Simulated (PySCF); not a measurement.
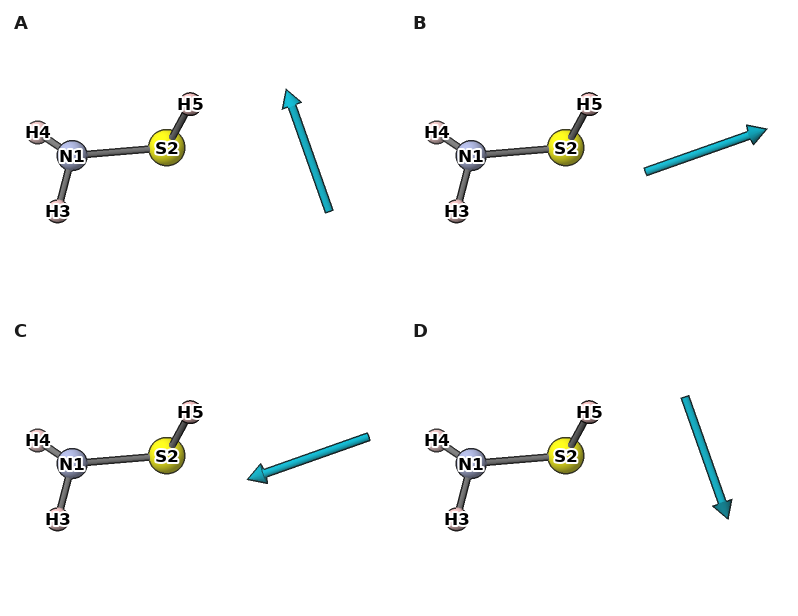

The same molecule four times, each with an arrow. The geometry was computed by an optimisation with PBE0-D3(BJ)/def2-SVP. No frequency run is at hand to confirm it as a minimum. Method: BHandHLYP/def2-SVPD, gas phase (PySCF 2.14.0).

**Which arrow points along the dipole moment, from the negative to the positive end?**

C. The dipole moment is 1.04 D; it points from the side of H5 to the side of H3, H4 (the outermost atoms at the two ends).

Run time: the TDDFT BHandHLYP/def2-SVPD run behind this (5 atoms in its input) needed 5.2 s on one thread (processor not recorded).
